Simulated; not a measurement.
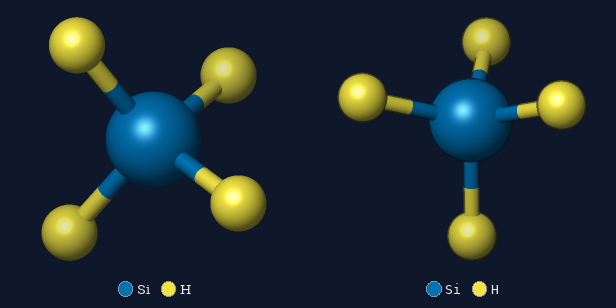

Source: calculation with the program.

The same structure drawn twice, from different directions.

Question: What is the molecular formula?

Answer: SiH₄, 5 atoms: 1 silicon and 4 hydrogen.

Question: How many sets of symmetry-equivalent atoms are there?

Answer: 2: 1 Si, 4 H.

Question: Give the symmetry (Schoenflies symbol).

Answer: Td.

Question: Count the bonded pairs by element.

Answer: 4 Si–H. Sticks follow a distance rule.

Cost: the PBE0-D4/def2-TZVP relaxation behind this (5 atoms in its input) took 0.95 s (wall time) on 4 threads of Arm Neoverse V2. The host was shared, and the program was a development build.
